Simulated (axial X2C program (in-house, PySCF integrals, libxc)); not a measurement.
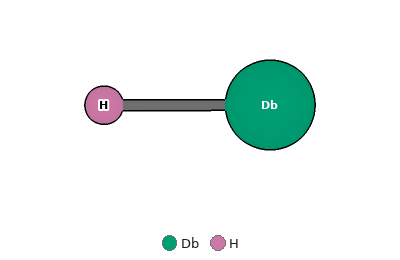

Figure 1. The molecule at the reference distance of 1.749 Å.

DbH⁺: relativistic diatomic calculation

DbH⁺, single determinant with M_S = 1/2 and |Λ| = 1 (not the lowest found). Computed at this level: PBE0, spin-free X2C-1e, Db dyall-cv3z, H dyall-v3z (cores contracted) (axial X2C program (in-house, PySCF integrals, libxc)).

Input file:
```
{"zs": [105, 1], "q": 1, "bas": ["dyall-cv3z", "dyall-v3z"], "levels": ["PBE0", "HF", "B97-3"], "cc": true, "r0": 1.81, "thr": -1.0, "nmax": 90, "npts": 10, "nst": 2, "ntry": 6}
```

The line is the task of a batch: nuclear charges, charge, bases, the levels to run, a first guess of the distance and further settings. This report covers PBE0 without spin-orbit coupling. The log is that of the reference distance 1.749 Å, started from orbitals converged before.

Launched within a batch (the task file carries these settings):
```bash
python <driver script> task.json out
```

Output:
```
spin-free X2C-1e  PBE0
basis functions 239  fitting functions 1049  grid points 5066
iter        total energy     max residual
   1     -39522.078484730     6.67e-05
   2     -39522.078484762     2.64e-05
   3     -39522.078484774     1.01e-05
   4     -39522.078484777     1.08e-05
converged
one-electron -53404.64305812  Coulomb 14479.39415988  exact exchange -154.22989904  xc functional -474.36847375  nuclear repulsion 31.76878625
```

The points of the curve:

| R (Å) | E (hartree) | dipole (D; origin at the first atom, positive when the second is positive) | highest filled (eV) | lowest empty (eV) |
| --- | --- | --- | --- | --- |
| 1.644 | −39522.075704 | −1.13 | −12.13 | −9.65 |
| 1.696 | −39522.078014 | −1.16 | −12.15 | −9.68 |
| 1.749 | −39522.078485 | −1.19 | −12.16 | −9.71 |
| 1.810 | −39522.077163 | −1.22 | −12.18 | −9.74 |
| 1.871 | −39522.074256 | −1.25 | −12.20 | −9.78 |

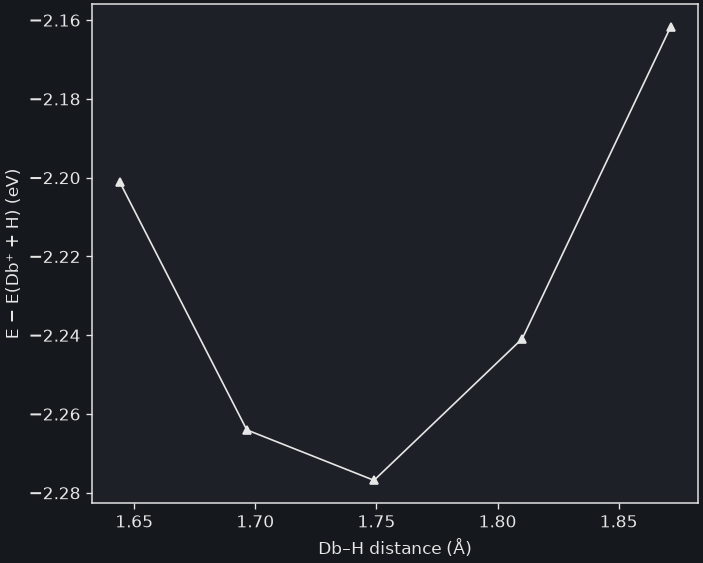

Figure 2. Energy at 5 bond lengths, for one set of occupations held fixed; the line joins the points. A polynomial of degree 3 through 5 points gives rₑ = 1.738 Å, ωₑ = 2043 cm⁻¹ and Bₑ = 5.561 cm⁻¹. The minimum lies 2.28 eV below Db⁺ + H, each computed as one determinant at the same level.

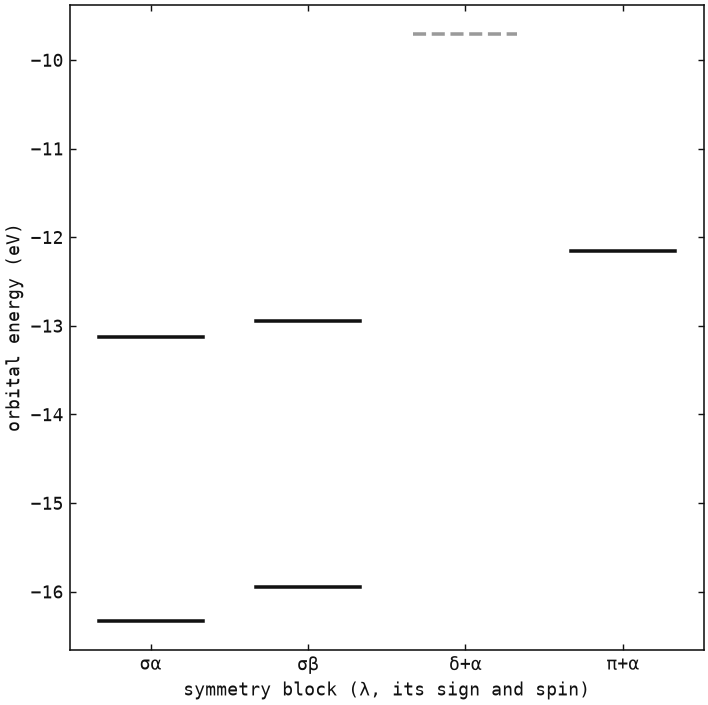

Figure 3. Orbital energies near the frontier at 1.75 Å, filled (solid) and empty (dashed); a label such as π−α means λ = −1 and α spin. The highest filled orbital (π+α; 96 % Db d, 3 % H p) lies at −12.16 eV, the lowest empty one (δ+α; 100 % Db d) at −9.71 eV.

Summary:

- outcome: converged
- bond length rₑ: 1.738 Å
- ωₑ: 2043 cm⁻¹
- energy at the minimum: −39522.07852 hartree
- depth below the fragments: 2.28 eV
- largest ⟨S²⟩ along the curve: 0.75
- hardware: 1 thread of Arm Neoverse V2, 24 GiB of memory available, shared host
- wall time: 6.2 s
- peak memory: 0.48 GiB

Notes:

Caveats: 5 of the 10 points asked for were kept.
